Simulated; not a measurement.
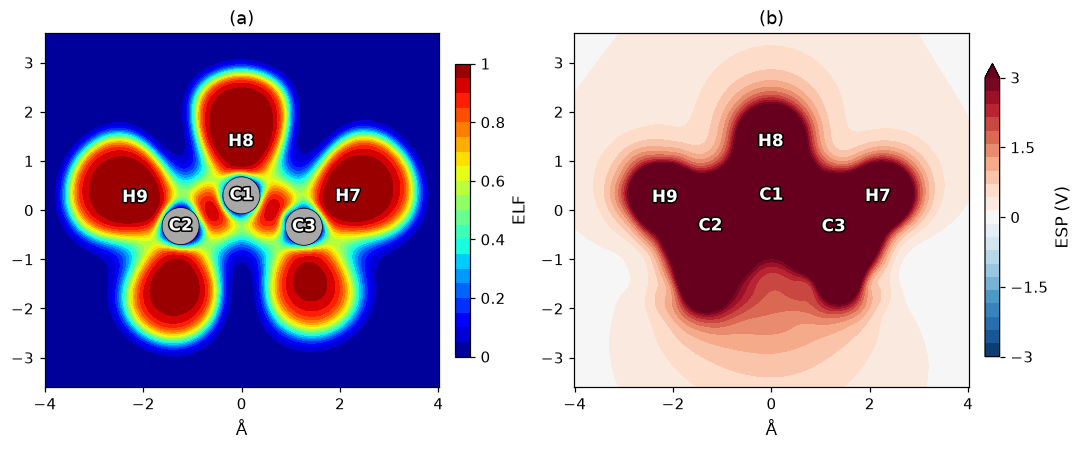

The picture shows: C3H6Mg. (a) electron localisation function; (b) molecular electrostatic potential on the plane of atoms C1, C2 and H9. Grey discs cover the atomic cores in the ELF map.

Geometry: PBE0-D3(BJ)/def2-SVP.

Method: isolated molecule in a Gaussian basis; Kohn-Sham density functional theory, functional PBE0.

Input file:

```
basis:
  gaussian:
    orbitals: def2-TZVPD
crystal:
  periodic: [false, false, false]
  atoms:
    - {symbol: C, position_ang: [0.151356, 0.672737, -0.808599]}
    - {symbol: C, position_ang: [0.605564, -0.469556, -1.449288]}
    - {symbol: C, position_ang: [0.661040, 1.220693, 0.403479]}
    - {symbol: Mg, position_ang: [0.095002, -0.875173, 0.872126]}
    - {symbol: H, position_ang: [-0.186504, -2.236724, 1.840847]}
    - {symbol: H, position_ang: [1.742996, 1.121457, 0.587959]}
    - {symbol: H, position_ang: [0.222150, 2.143217, 0.788491]}
    - {symbol: H, position_ang: [-0.816921, 1.067838, -1.151570]}
    - {symbol: H, position_ang: [0.101696, -0.857160, -2.335509]}
    - {symbol: H, position_ang: [1.627280, -0.838258, -1.270217]}
magnetization:
  spin_polarized: false
  initial_magnetization: 0
hamiltonian:
  xc: pbe0
output: {forces: true, orbitals: {seedname: orbitals}}
```

Command:

```sh
dft run input.yaml --threads 2 --pin off --max-ram 4350MiB --events-out events.jsonl --progress --plain --runs-dir runs
```

What does the map show?

The plane passes through C and H nuclei. C–C (1.39 Å): the ELF peaks at about 0.95 between the atoms (localised, covalent bonding). C–H (1.09 Å): the ELF climbs to about 1 towards the hydrogen, as it does in any bond to H: an ordinary covalent bond to hydrogen. The potential has no marked negative region in this plane.

Timing: the run behind this (10 atoms in its input) took 5.4 s of wall time on 2 threads of Intel Xeon Platinum 8259CL (Skylake/Cascade Lake). The host was shared, so the time is rough. The program was a development build.
